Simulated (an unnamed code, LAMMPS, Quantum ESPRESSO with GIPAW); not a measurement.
# NMR parameters of a model of silicate glass, Si5Ba3Li6O16

Which local units give which NMR lines? A small periodic model is made and every site computed. The system is a silicate glass of 30 atoms, Si5Ba3Li6O16.

**1. Making the glass**

A disordered network takes many picoseconds of dynamics to form, which is cheap only with a classical potential.

5 SiO2, 3 Li2O and 3 BaO are placed at random in a cube, melted at 3000 K and cooled at 20 K/ps under a pair potential with partial charges, then annealed from 600 K and put through a short minimisation. The parameters are a working set for making starting structures, not a validated force field for this composition.

Input file glass.data:

```
glass

30 atoms
4 atom types

0 7.4350 xlo xhi
0 7.4350 ylo yhi
0 7.4350 zlo zhi

Masses

1 28.085 # Si
2 137.327 # Ba
3 6.940 # Li
4 15.999 # O

Atoms # charge

1 1 2.4000 2.6368 5.8805 4.3808
2 1 2.4000 4.4911 0.8508 1.4649
3 1 2.4000 4.6069 5.0607 0.8908
4 1 2.4000 5.8071 1.9258 6.0091
5 1 2.4000 3.6967 1.3598 3.0989
6 2 1.2000 1.5212 6.7229 1.4794
7 2 1.2000 5.7168 2.1664 1.9002
8 2 1.2000 7.2202 4.1605 2.5007
9 3 0.6000 4.6751 4.9700 2.8594
10 3 0.6000 6.5436 5.6562 3.2665
11 3 0.6000 0.8377 4.0872 0.7946
12 3 0.6000 2.7184 3.5135 2.9854
13 3 0.6000 0.4051 1.5845 1.7041
14 3 0.6000 2.2903 5.2364 6.9033
15 4 -1.2000 5.0759 3.3053 3.3877
16 4 -1.2000 5.4673 0.6806 7.3882
17 4 -1.2000 2.6973 1.8224 6.7219
18 4 -1.2000 0.8078 0.3724 5.0160
19 4 -1.2000 6.6530 6.8941 5.7126
20 4 -1.2000 4.1044 3.3195 1.1166
21 4 -1.2000 0.5457 5.1580 6.2207
22 4 -1.2000 4.2869 4.8481 6.5681
23 4 -1.2000 3.4823 6.7661 2.9880
24 4 -1.2000 1.0538 0.5151 7.0418
[... 3 lines left out ...]
28 4 -1.2000 6.8642 2.0633 3.4653
29 4 -1.2000 6.4136 5.1803 0.0640
30 4 -1.2000 1.2097 4.9064 3.5479
```

Input file in.glass:

```
units metal
atom_style charge
boundary p p p
read_data glass.data
pair_style hybrid/overlay coul/dsf 0.25 8.0 pedone 5.5
pair_coeff * * coul/dsf
pair_coeff 1 1 pedone 0 1 1 20 # Si-Si
pair_coeff 1 2 pedone 0 1 1 20 # Si-Ba
pair_coeff 1 3 pedone 0 1 1 20 # Si-Li
pair_coeff 1 4 pedone 0.340554 2.0067 2.1 1 # Si-O
pair_coeff 2 2 pedone 0 1 1 20 # Ba-Ba
pair_coeff 2 3 pedone 0 1 1 20 # Ba-Li
pair_coeff 2 4 pedone 0.065011 1.547596 3.39341 5 # Ba-O
pair_coeff 3 3 pedone 0 1 1 20 # Li-Li
pair_coeff 3 4 pedone 0.001114 3.429506 2.68136 1 # Li-O
pair_coeff 4 4 pedone 0.042395 1.379316 3.618701 22 # O-O
neigh_modify every 1 delay 0 check yes one 4000
minimize 1e-6 1e-6 300 3000
reset_timestep 0
timestep 0.001
velocity all create 3000 254 mom yes rot yes
thermo_style custom step temp pe press vol density
thermo 5000
fix 1 all nvt temp 3000 3000 0.1
run 20000
unfix 1
timestep 0.002
thermo 5625
dump 1 all custom 13500 quench.dump id type xs ys zs
dump_modify 1 sort id
fix 2 all nvt temp 3000 300 0.1
run 67500
unfix 2
undump 1
thermo 2500
fix 3 all npt temp 600 300 0.1 iso 1.0 1.0 1.0
run 15000
unfix 3
fix 4 all box/relax iso 0.0
minimize 1e-10 1e-8 2000 20000
write_dump all custom final.dump id type xs ys zs modify sort id
```

On the command line:

```
lmp -in in.glass -log none -nocite
```

Numbers of over 12 decimals in the logs are rounded to 6 here.

The log of the run:

```text
LAMMPS
  orthogonal box = (0 0 0) to (7.435 7.435 7.435)
  30 atoms
   Step          Temp          E_pair         E_mol          TotEng         Press
         0   0             -131.61455      0             -131.61455      378481.08
       137   0             -342.40617      0             -342.40617      594.96558
137 steps with 30 atoms
Minimization stats:
  Stopping criterion = linesearch alpha is zero
  Energy initial, next-to-last, final =
     -131.614554436398  -342.406167014376  -342.406167014376
   Step          Temp          PotEng         Press          Volume        Density
         0   3000          -342.40617      29820.339      411.00104      3.4343171
      5000   2575.8722     -331.99421      83994.077      411.00104      3.4343171
     10000   3772.8446     -329.45903      14523.964      411.00104      3.4343171
     15000   2604.0017     -331.45682      51441.664      411.00104      3.4343171
     20000   2955.2429     -331.35762      75465.066      411.00104      3.4343171
20000 steps with 30 atoms
   Step          Temp          PotEng         Press          Volume        Density
     20000   2955.2429     -331.35762      75465.066      411.00104      3.4343171
     22500   2590.6556     -334.03482      26171.004      411.00104      3.4343171
     28125   3493.9714     -330.9204       100042.93      411.00104      3.4343171
     33750   2767.6357     -331.49516      74339.468      411.00104      3.4343171
     39375   2190.9548     -332.08202      17878.571      411.00104      3.4343171
     45000   2287.4136     -336.39374      47296.375      411.00104      3.4343171
     50625   1698.9997     -335.9947       5375.4119      411.00104      3.4343171
     56250   1605.5712     -338.8205      -9184.365       411.00104      3.4343171
     61875   1287.4534     -338.9721      -1565.5825      411.00104      3.4343171
     67500   1152.5074     -340.96089     -14036.335      411.00104      3.4343171
     73125   903.76131     -340.87687     -21653.036      411.00104      3.4343171
     78750   610.46044     -341.9166      -24462.013      411.00104      3.4343171
     84375   376.2597      -342.97801     -27155.612      411.00104      3.4343171
     87500   208.59633     -343.45271     -62878.878      411.00104      3.4343171
67500 steps with 30 atoms
   Step          Temp          PotEng         Press          Volume        Density
     87500   208.59633     -343.45271     -62878.878      411.00104      3.4343171
     90000   629.19501     -343.43018     -12686.107      386.81239      3.6490762
     92500   425.90056     -342.8664       7753.4742      373.24016      3.7817686
     95000   385.66631     -343.23608     -10887.96       395.18062      3.5718045
     97500   430.66038     -343.78068     -24306.996      390.53333      3.6143084
    100000   378.3041      -344.19757     -2803.2416      379.16585      3.7226662
    102500   364.00581     -344.67728      7599.4428      377.04712      3.7435848
15000 steps with 30 atoms
WARNING: Energy due to 1 extra global DOFs will be included in minimizer energies
   Step          Temp          PotEng         Press          Volume        Density
    102500   364.00581     -344.67728      7599.4428      377.04712      3.7435848
    102648   364.00581     -345.34732      3872.9628      375.93283      3.7546811
148 steps with 30 atoms
Minimization stats:
  Stopping criterion = energy tolerance
  Energy initial, next-to-last, final =
     -344.677278073039  -345.347316481564  -345.347316512277
```

**2. DFT relaxation**

NMR parameters follow bond lengths and angles closely, so the start is relaxed by DFT first. The volume is held at that of the quench.

This step: DFT, PBEsol, plane-wave PAW, default files, scalar-relativistic, relaxation (unnamed code).

Input file input.yaml:

```yaml
crystal:
  lattice:
    - [7.2172223569, 0.0, 0.0]
    - [0.0, 7.2172223569, 0.0]
    - [0.0, 0.0, 7.2172223569]
  atoms:
    - { symbol: Si, position: [0.194828, 0.329587, 0.316511] }
    - { symbol: Si, position: [0.047774, 0.711932, 0.295272] }
    - { symbol: Si, position: [0.008802, 0.818363, 0.880333] }
    - { symbol: Si, position: [0.74701, 0.0014, 0.447899] }
    - { symbol: Si, position: [0.475883, 0.454748, 0.987736] }
    - { symbol: Ba, position: [0.660199, 0.477488, 0.486494] }
    - { symbol: Ba, position: [0.923307, 0.292373, 0.962673] }
    - { symbol: Ba, position: [0.438579, 0.919693, 0.095867] }
    - { symbol: Li, position: [0.665963, 0.727811, 0.814981] }
    - { symbol: Li, position: [0.354209, 0.810408, 0.647534] }
    - { symbol: Li, position: [0.115562, 0.032299, 0.521235] }
    - { symbol: Li, position: [0.340776, 0.159004, 0.715639] }
    - { symbol: Li, position: [0.667655, 0.073084, 0.777849] }
    - { symbol: Li, position: [0.208991, 0.563814, 0.634309] }
    - { symbol: O, position: [0.16582, 0.953216, 0.792875] }
    - { symbol: O, position: [0.289865, 0.328197, 0.510985] }
    - { symbol: O, position: [0.412602, 0.600986, 0.82856] }
    - { symbol: O, position: [0.085647, 0.743672, 0.079059] }
    - { symbol: O, position: [0.225372, 0.752879, 0.416494] }
    - { symbol: O, position: [0.02397, 0.483578, 0.318694] }
    - { symbol: O, position: [0.959024, 0.643102, 0.75272] }
    - { symbol: O, position: [0.645623, 0.553473, 0.083398] }
    - { symbol: O, position: [0.821379, 0.921421, 0.926795] }
    - { symbol: O, position: [0.525967, 0.267721, 0.88326] }
    - { symbol: O, position: [0.655614, 0.124718, 0.296272] }
    - { symbol: O, position: [0.594316, 0.903694, 0.580551] }
    - { symbol: O, position: [0.134765, 0.132089, 0.255421] }
    - { symbol: O, position: [0.863265, 0.135221, 0.581249] }
    - { symbol: O, position: [0.874086, 0.82882, 0.370396] }
    - { symbol: O, position: [0.321795, 0.410702, 0.144681] }
  symmetry: { detect: false }
kpoints:
  mp_grid: { grid: [2, 2, 2] }
scf:
  occupations: { method: fermi_dirac, width: 0.05 }
hamiltonian:
  xc: pbesol
output:
  forces: true
  stress: true
relax:
  f_tol: 0.04
  max_steps: 100
  escape_saddle: false
```

On the command line:

```
dft run input.yaml --threads 4 --pin off --max-ram 8192MiB --backend cpu --events-out ev --progress --plain --runs-dir out
```

The log of the run:

```text
Warning: output.stress: scf.convergence.dr2_threshold = 1e-7 eV (the SCF's general default) is looser than the 3e-9 eV advised for a printed stress (1e-10 eV for each atom of the cell: 30). What an SCF threshold leaves in a stress goes as its square root, and in the free energy as the threshold itself, and one threshold admits the most on a small cell: [figures from the program's tests cut] Every solve of this run an [...]
Engine: dft, aarch64-unknown-linux-gnu
Pseudopotentials: kind: paw
Pseudopotential: Si, paw, valence charge 4, recommended cutoff 420 eV (normal), Si.paw
Pseudopotential: Ba, paw, valence charge 10, recommended cutoff 420 eV (normal), Ba.paw
Pseudopotential: Li, paw, valence charge 3, recommended cutoff 420 eV (normal), Li.paw
Pseudopotential: O, paw, valence charge 6, recommended cutoff 420 eV (normal), O.paw
Functional definition: PBEsol
  exchange = pbesol_x
  correlation = pbesol_c
Crystal: 30 atoms, lattice volume = 375.933 Å³
Basis set: ecut = 420 eV, 7249 PW (Γ), exchange–correlation on 100×100×100 points (8 copies of the dense FFT grid, shifted against one another)
Bands: 112, of which v1, the nominal top of the filled ones, is band 82 counted from 1 (81 counted from 0)
Symmetry: 1 space group operations
k-points: 8
Non-local potential: Si, projectors of the file, l = 0: 2, l = 1: 2, l = 2: 2
Non-local potential: Ba, projectors of the file, l = 0: 3, l = 1: 2, l = 2: 2, l = 3: 2
Non-local potential: Li, projectors of the file, l = 0: 3, l = 1: 2, l = 2: 1
Non-local potential: O, projectors of the file, l = 0: 2, l = 1: 2, l = 2: 1
PAW form: soft (Blöchl's): semilocal exchange-correlation on the pseudo side does not see the compensation charge
PAW frozen core: Si, regenerated for the run's functional, and the local potential with it (the file was generated under x = pbe(κ = 0.804, μ = 0.219515), c = pbe(β = 0.066725))
PAW frozen core: Ba, regenerated for the run's functional, and the local potential with it (the file was generated under x = pbe(κ = 0.804, μ = 0.219515), c = pbe(β = 0.066725))
PAW frozen core: O, regenerated for the run's functional, and the local potential with it (the file was generated under x = pbe(κ = 0.804, μ = 0.219515), c = pbe(β = 0.066725))
PAW one-centre angular grid: Si, 110 points (default); XC on 64 Gauss nodes
PAW one-centre angular grid: Ba, 194 points (default); XC on 64 Gauss nodes
PAW one-centre angular grid: Li, 110 points (default); XC on 64 Gauss nodes
PAW one-centre angular grid: O, 110 points (default); XC on 64 Gauss nodes
Initial density: superposition of atomic densities (neutral atoms: chi_scale 0, normalization atom), corrected by the library's trained network
Initial wavefunctions: pseudopotential atomic-orbital guess
Functional: x = pbesol(κ = 0.804, μ = 0.123457), c = pbesol(β = 0.046)
SCF iter   1: F=—  HF=-30924.303815 eV  |F-HF|=—  |Δ(HF+E_count)|=         —  Δρ=1.21e-2  dr2=4.62e-1  ethr=1.77e-3  ⟨swp⟩=7.1  Hψ=4557  notcnv=0  defer=97
preconditioner: auto → Resta (q_TF=auto, 2.376 Å⁻¹)  ε∞=3.6  [insulator: Δε(μ)=3.832 eV  Ē_g=14.232 eV  σ=0.050 eV  W_gap=1.00  n_scr=80 (ndim 8)  ℏωp=23.1 eV  f_vac=0.020  D(μ)=0.00/eV (n_scr^D=0)  ε∞_Penn≈3.6]
SCF iter   2: F=—  HF=-30924.175028 eV  |F-HF|=—  |Δ(HF+E_count)|=   1.29e-1  Δρ=2.45e-3  dr2=1.14e-2  ethr=2.82e-4  ⟨swp⟩=2.2  Hψ=1600  notcnv=0  defer=185
SCF iter   3: F=—  HF=-30924.172832 eV  |F-HF|=—  |Δ(HF+E_count)|=   2.20e-3  Δρ=9.39e-4  dr2=3.04e-3  ethr=6.96e-6  ⟨swp⟩=2.0  Hψ=1255  notcnv=0  defer=185
SCF iter   4: F=—  HF=-30924.173220 eV  |F-HF|=—  |Δ(HF+E_count)|=   3.88e-4  Δρ=5.21e-4  dr2=8.78e-4  ethr=1.86e-6  ⟨swp⟩=2.0  Hψ=1095  notcnv=0  defer=185
SCF iter   5: F=—  HF=-30924.173173 eV  |F-HF|=—  |Δ(HF+E_count)|=   4.66e-5  Δρ=1.01e-4  dr2=4.69e-5  ethr=5.35e-7  ⟨swp⟩=2.0  Hψ=1287  notcnv=0  defer=185
[...]
relax step  18: F+E_penalty+E_count = -30926.20029606 eV  Δ(F+E_penalty+E_count) = -7.497e-4 eV  max|allowed force component| = 3.655e-2 eV/Å  Δτ_max = 0.0435 Å  (7 SCF iters, accepted)
SCF converged after 7 iterations
Free energy (F): -30926.200296 eV
Harris-Foulkes:  -30926.200296 eV  (|F-HF|=2.04e-8)
Internal energy: -30926.200296 eV  (E = F + TS)
E sigma→0 (E₀):  -30926.200296 eV
Fermi energy:    7.387900 eV
--- Per-component energies (eV) ---
  E_band       = -790.403696
  E_kinetic    = 3701.808268
  E_local      = -8157.356560  (includes V_loc(G=0)·N_el)
  E_nonlocal   = 871.332063
  E_hartree    = 2906.834546
  E_xc         = -2024.048570
  E_vxc        = -2246.638311  (∫ρ·V_xc dr)
  E_paw        = -20478.688740  (= ΣΔE_a)
  E_vpaw       = -773.257772  (= ΣTr[D̂ρ^β])
  E_aug_tail   = 0.039927  (compensation charges beyond the density's cutoff)
  E_ewald      = -7747.297940
  E_core_change = 1.176709  (= ΣΔE_core)
  E_smearing   = -0.000000  (= −TS)
  E_closure    = -0.000000  (closes the sum)
  Σ components = -30926.200296   (vs F -30926.200296, Δ=0.00e0)
--- Forces (eV/Å), atoms counted from 1 ---
  atom   1  Si     0.02039500    -0.00233432     0.00062832
  atom   2  Si     0.00601843     0.01447548     0.02467119
  atom   3  Si    -0.01675043     0.01882024     0.01747434
  atom   4  Si    -0.01960409     0.01139545     0.00750935
  atom   5  Si     0.01336251     0.03061621     0.00378755
  atom   6  Ba    -0.00863023     0.00263075     0.00494363
  atom   7  Ba    -0.03655219    -0.00597085    -0.03466740
  atom   8  Ba     0.00780124    -0.00314297     0.00207915
  atom   9  Li    -0.00654298    -0.00270802     0.00212515
  atom  10  Li    -0.00083110     0.00092734     0.00114840
  atom  11  Li    -0.00895632    -0.01714119     0.00849210
  atom  12  Li     0.00637731     0.00617759    -0.00878994
  atom  13  Li     0.00276783     0.00580136     0.00919749
  atom  14  Li    -0.00009344     0.00134053    -0.00219773
[...]
atom  26  O     -0.00633535     0.00200548     0.00906138
  atom  27  O      0.01171448     0.01617881    -0.00370697
  atom  28  O      0.00910171    -0.00794876    -0.00384477
  atom  29  O      0.01371735     0.00030780    -0.03124727
  atom  30  O     -0.01748135    -0.01838620    -0.00614630
  max |Σ_I F_I| component: 3.10e-5 eV/Å
--- Stress (GPa, compression-positive) ---
       -0.067995       2.007109       2.693129
        2.007110      -1.891648       0.748548
        2.693127       0.748548      -1.418288
  P = ⅓ Tr σ = -1.1260 GPa (-11.260 kbar)
--- Relaxed structure (18 steps of the walk, 16 accepted, 0 SCFs on fresh bases) ---
  F+E_penalty+E_count = -30926.20029606 eV   max|allowed force component| = 3.655e-2 eV/Å
  atoms:
    - { symbol: Si, position: [0.198119, 0.344266, 0.314333] }
    - { symbol: Si, position: [0.044711, 0.722457, 0.309892] }
    - { symbol: Si, position: [0.013184, 0.815729, 0.881586] }
    - { symbol: Si, position: [0.737466, 0.020448, 0.438826] }
    - { symbol: Si, position: [0.478994, 0.442356, 0.970996] }
    - { symbol: Ba, position: [0.660848, 0.463353, 0.447063] }
    - { symbol: Ba, position: [0.910940, 0.267492, 0.988445] }
    - { symbol: Ba, position: [0.413837, 0.948462, 0.120557] }
    - { symbol: Li, position: [0.708337, 0.678842, 0.873802] }
    - { symbol: Li, position: [0.367413, 0.809880, 0.650256] }
    - { symbol: Li, position: [0.089281, 0.023946, 0.527465] }
    - { symbol: Li, position: [0.370918, 0.156636, 0.674348] }
    - { symbol: Li, position: [0.675235, 0.057406, 0.759750] }
    - { symbol: Li, position: [0.196375, 0.545022, 0.654920] }
    - { symbol: O, position: [0.173950, 0.953088, 0.793731] }
    - { symbol: O, position: [0.307860, 0.352165, 0.508157] }
    - { symbol: O, position: [0.434716, 0.600078, 0.812517] }
    - { symbol: O, position: [0.092729, 0.771868, 0.095886] }
    - { symbol: O, position: [0.216173, 0.772779, 0.439922] }
    - { symbol: O, position: [0.014220, 0.491707, 0.319426] }
    - { symbol: O, position: [0.973587, 0.615751, 0.782336] }
    - { symbol: O, position: [0.660576, 0.519583, 0.081423] }
    - { symbol: O, position: [0.812173, 0.914860, 0.913851] }
    - { symbol: O, position: [0.516197, 0.238549, 0.876699] }
    - { symbol: O, position: [0.682822, 0.141408, 0.258554] }
    - { symbol: O, position: [0.550886, 0.956800, 0.551552] }
    - { symbol: O, position: [0.128393, 0.139939, 0.262994] }
    - { symbol: O, position: [0.855478, 0.148863, 0.582903] }
    - { symbol: O, position: [0.849376, 0.819559, 0.382096] }
    - { symbol: O, position: [0.313853, 0.422203, 0.131455] }
```

Wall time 65 s (4 threads of Arm Neoverse V2, shared host); peak memory 1.3 GiB; 4.1 min of CPU time.

The steps of the relaxation:

```csv
step,energy less that of the first step (eV),largest force component (eV/Å)
1,0.0000,2.6909
2,-1.2012,1.4729
3,-1.6964,0.6464
4,-1.7341,1.1554
5,-1.8535,0.4507
6,-1.9251,0.2420
7,-1.9597,0.3951
8,-1.9178,0.9192
9,-2.0076,0.1067
10,-2.0164,0.1619
11,-2.0196,0.1299
12,-2.0223,0.0834
13,-2.0240,0.0430
14,-2.0246,0.0415
15,-2.0250,0.0424
16,-2.0247,0.0832
17,-2.0264,0.0284
18,-2.0271,0.0366
```

Relaxation steps 8, 16 were tried and not accepted.

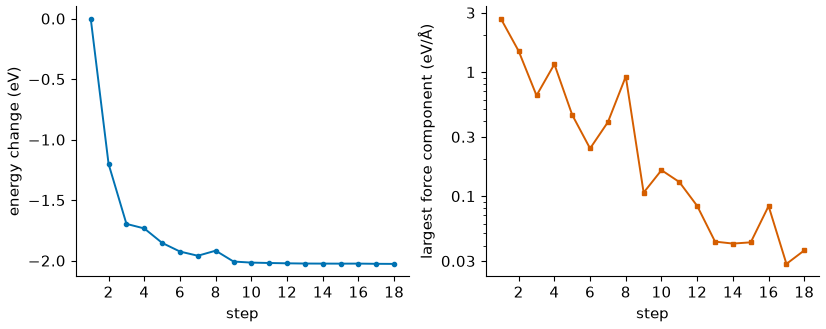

Energy and largest force along the relaxation.

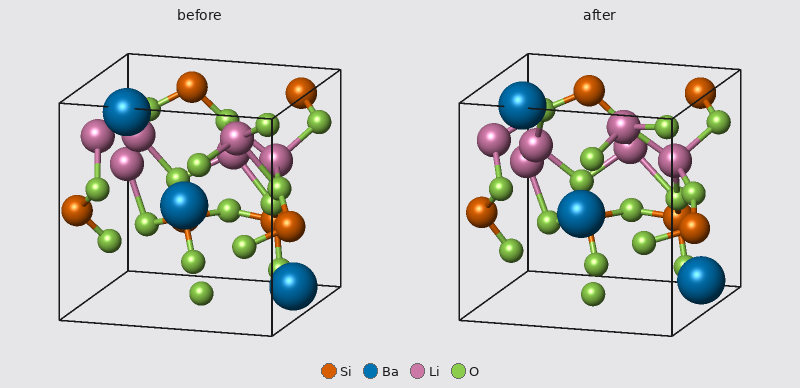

The structure before and after the relaxation, drawn at the same scale.

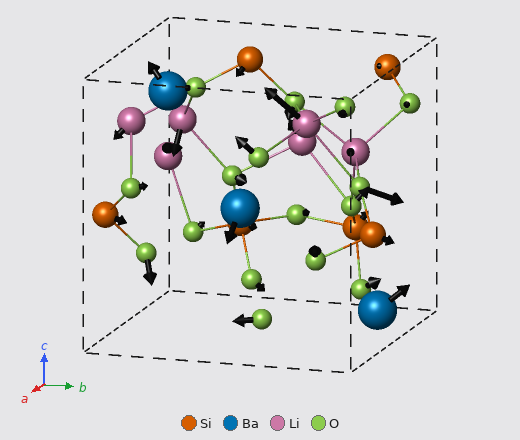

Displacements in the relaxation, exaggerated; the longest in the cell stands for 0.63 Å. Some periodic images of atoms are drawn too.

The atoms that moved most (Å):

```csv
atom,dx,dy,dz,length
Li9,0.306,-0.353,0.425,0.631
O26,-0.313,0.383,-0.209,0.538
Li12,0.218,-0.017,-0.298,0.369
O25,0.196,0.120,-0.272,0.357
Ba8,-0.179,0.208,0.178,0.327
O21,0.105,-0.197,0.214,0.309
Ba6,0.005,-0.102,-0.285,0.302
Ba7,-0.089,-0.180,0.186,0.274
```

Final coordinates:

```xyz
30
Lattice="7.2172 0.0000 0.0000 0.0000 7.2172 0.0000 0.0000 0.0000 7.2172" Properties=species:S:1:pos:R:3 pbc="T T T"
Si    1.4299    2.4846    2.2686
Si    0.3227    5.2141    2.2366
Si    0.0952    5.8873    6.3626
Si    5.3225    0.1476    3.1671
Si    3.4570    3.1926    7.0079
Ba    4.7695    3.3441    3.2266
Ba    6.5745    1.9305    7.1338
Ba    2.9868    6.8453    0.8701
Li    5.1122    4.8994    6.3064
Li    2.6517    5.8451    4.6930
Li    0.6444    0.1728    3.8068
Li    2.6770    1.1305    4.8669
Li    4.8733    0.4143    5.4833
Li    1.4173    3.9335    4.7267
O     1.2554    6.8786    5.7285
O     2.2219    2.5417    3.6675
O     3.1374    4.3309    5.8641
O     0.6692    5.5707    0.6920
O     1.5602    5.5773    3.1750
O     0.1026    3.5488    2.3054
O     7.0266    4.4440    5.6463
O     4.7675    3.7499    0.5877
O     5.8616    6.6028    6.5955
O     3.7255    1.7217    6.3273
O     4.9281    1.0206    1.8660
O     3.9759    6.9054    3.9807
O     0.9266    1.0100    1.8981
O     6.1742    1.0744    4.2069
O     6.1301    5.9149    2.7577
O     2.2651    3.0471    0.9487
```

(Part 1 of 3 ends here.)

[Banner, clock, file and message-heading lines were taken out of the pw.x and gipaw.x logs.]

[Logs are printed without paths, hosts, clocks, repeated set-up lines and the standing remarks that a program may print on its own settings, such as how far it seeks lower states.]

[Hosts, paths, dates, database ids (printed as entryN), source tags and the programs' standing remarks are cut or masked in the printed files.]

[Where a shifted k mesh is named, it is that of the shielding runs; field gradients and relaxations by the unnamed code can have run on the unshifted mesh.]

[This study's Quantum ESPRESSO runs used a patched development version (8.0dev).]
